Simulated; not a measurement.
# H2O3 (trioxidane): wB97M-V/cc-pVTZ

Aim: the energy change on altering one bond length of H2O3 (trioxidane) at wB97M-V/cc-pVTZ, from 2 runs. 

The calculation is run with an electronic-structure code.

27 further runs of the same task are left out: 27 set aside as unsound or not needed.

### 1 The molecule

H2O3 has 5 atoms, charge 0, and is taken as a singlet. As SMILES, `OOO`. The coordinates come from a PBE0-D4/def2-TZVP relaxation. This is a higher conformer, about 11 kJ/mol above the lowest found by a separate search.

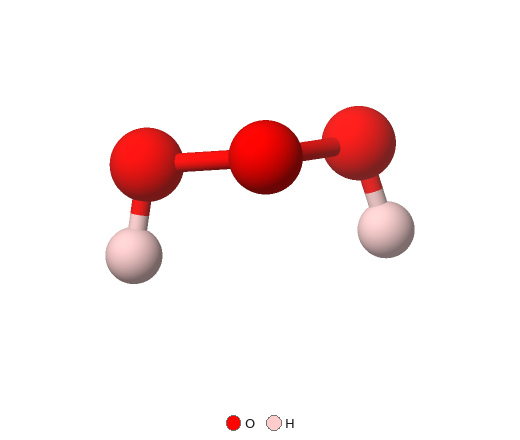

The structure, seen from a chosen angle (oxygen red, hydrogen pink).

### 2 A single-point energy at wB97M-V/cc-pVTZ

in.yaml reads:

```yaml
crystal:
  periodic: [false, false, false]
  atoms:
    - symbol: O
      position_ang: [-0.968320, -0.699970, -0.146130]
    - symbol: O
      position_ang: [-0.133650, -0.043580, 0.770240]
    - symbol: O
      position_ang: [1.173090, -0.066850, 0.261080]
    - symbol: H
      position_ang: [-1.310410, 0.028200, -0.685190]
    - symbol: H
      position_ang: [1.239280, 0.782200, -0.199990]
basis:
  gaussian: {orbitals: cc-pVTZ}
hamiltonian: {xc: {name: wB97M-V}}
accuracy: high
output: {orbitals: {seedname: orbitals}}
```

Launch:

```bash
dft run in.yaml --threads 1 --pin off --max-ram 3480MiB --events-out events.jsonl --progress --plain --runs-dir runs
```

The program printed:

```text
Warning: RAYON_NUM_THREADS=1 ignored (pool sized by the plan → 1); use --threads N
Functional definition: wB97M-V
  name "wB97M-V"
  parameter omega = 0.3/bohr
  parameter cx = 0.15
  parameter cx01 = 1.007
  parameter cx10 = 0.259
  parameter css00 = 0.443
  parameter css04 = -1.437
  parameter css10 = -4.535
  parameter css20 = -3.390
  parameter css43 = 4.278
  parameter cos00 = 1.000
  parameter cos10 = 1.358
  parameter cos20 = 2.924
  parameter cos21 = -8.812
  parameter cos60 = -1.390
  parameter cos61 = 9.142
  parameter b = 6.0
  parameter c = 0.01
  gx(w, u) = 1 - cx + cx01*u + cx10*w
  gss(w, u) = css00 + css04*u^4 + css10*w + css20*w^2 + css43*w^4*u^3
  gos(w, u) = cos00 + cos10*w + (cos20 + cos21*u)*w^2 + (cos60 + cos61*u)*w^6
  exchange = spin_sum(e_x_unif_sr(omega)*gx(b97_w, b97_u_x)) + cx*exact_x_sr(omega) + exact_x_lr(omega)
  correlation = spin_sum(e_c_pw_mod_same_spin*gss(b97_w, b97_u_same))
      + integral(e_c_pw_mod_opposite_spin*gos(b97_w_opposite, b97_u_opposite)) + vv10(b, c)
2102 factors; integrals over basis functions are off by at most 3.0e-9 eV
235 factors; integrals over basis functions are off by at most 2.1e-9 eV
mean field evaluation 1: about -6166.7188 eV, gradient 4.0e1 eV
mean field evaluation 2: about -6166.7427 eV, gradient 4.2e1 eV
mean field evaluation 4: about -6169.1601 eV, gradient 1.6e0 eV
mean field evaluation 8: about -6169.1643 eV, gradient 1.0e-1 eV
mean field evaluation 16: about -6169.1644 eV, gradient 7.5e-5 eV
mean field -6169.16440979 eV, -226.7126104500 hartree, gradient 4.8e-8 eV, S^2 0.000000; 0 other end points of the search recorded, 0 dependent functions left out
reference -6169.16441283 eV, -226.7126105618 hartree; 13, 13 occupied and 105, 105 virtual orbitals, 2102 factors
Total energy: -6169.16441283 eV, -226.7126105618 hartree
```

Run time: 31 s. Hardware: 1 thread of Arm Neoverse V1, shared host; peak memory 0.48 GiB.

### 3 The distorted shape

job.yaml reads:

```yaml
crystal:
  periodic: [false, false, false]
  atoms:
    - {symbol: O, position_ang: [-1.021274, -1.379236, 0.222740]}
    - {symbol: O, position_ang: [-0.186604, -0.722846, 1.139110]}
    - {symbol: O, position_ang: [1.120136, -0.746116, 0.629950]}
    - {symbol: H, position_ang: [-1.363364, -0.651066, -0.316320]}
    - {symbol: H, position_ang: [1.239280, 0.782200, -0.199990]}
basis:
  gaussian:
    orbitals: cc-pVTZ
hamiltonian:
  xc: {name: wB97M-V}
accuracy: high
output: {orbitals: {seedname: orbitals}}
```

Launch:

```bash
dft run job.yaml --threads 1 --pin off --max-ram 3480MiB --events-out events.jsonl --progress --plain --runs-dir runs
```

The program printed:

```text
Warning: RAYON_NUM_THREADS=1 ignored (pool sized by the plan → 1); use --threads N
[... 19 set-up lines as earlier in the session ...]
  gx(w, u) = 1 - cx + cx01*u + cx10*w
  gss(w, u) = css00 + css04*u^4 + css10*w + css20*w^2 + css43*w^4*u^3
  gos(w, u) = cos00 + cos10*w + (cos20 + cos21*u)*w^2 + (cos60 + cos61*u)*w^6
[... 2 set-up lines as earlier in the session ...]
      + integral(e_c_pw_mod_opposite_spin*gos(b97_w_opposite, b97_u_opposite)) + vv10(b, c)
2082 factors; integrals over basis functions are off by at most 3.1e-9 eV
249 factors; integrals over basis functions are off by at most 1.8e-9 eV
mean field evaluation 1: about -6162.0727 eV, gradient 4.1e1 eV
mean field evaluation 2: about -6160.3737 eV, gradient 5.5e1 eV
mean field evaluation 4: about -6165.5547 eV, gradient 4.0e0 eV
mean field evaluation 8: about -6165.5738 eV, gradient 5.5e-1 eV
mean field evaluation 16: about -6165.5747 eV, gradient 6.7e-4 eV
mean field -6165.57470990 eV, -226.5806914123 hartree, gradient 4.0e-8 eV, S^2 0.000000; 0 other end points of the search recorded, 0 dependent functions left out
reference -6165.57471318 eV, -226.5806915328 hartree; 13, 13 occupied and 105, 105 virtual orbitals, 2082 factors
Total energy: -6165.57471318 eV, -226.5806915328 hartree
```

Wall time 37 s (1 thread of Arm Neoverse V1, shared host); peak memory 0.48 GiB.

### 4 Outcome

At wB97M-V/cc-pVTZ:

| quantity | value |
| --- | --- |
| first shape: total energy | -226.71261 Eh |
| first shape: HOMO energy | -11.00 eV |
| first shape: LUMO energy | 2.15 eV |
| first shape: HOMO–LUMO gap | 13.15 eV |
| distorted shape: total energy | -226.58069 Eh |
| distorted shape: HOMO energy | -10.47 eV |
| distorted shape: LUMO energy | -1.61 eV |
| distorted shape: HOMO–LUMO gap | 8.86 eV |
| energy change with the O3–H5 bond stretched from 0.968 to 1.743 Å | 3.590 eV |

What this shows: With the O3–H5 bond stretched from 0.968 to 1.743 Å the energy rises by 3.59 eV (346 kJ/mol). The first shape isn't relaxed at this level, so the change isn't measured from a minimum. A restricted reference can't describe the breaking bond well at this length.
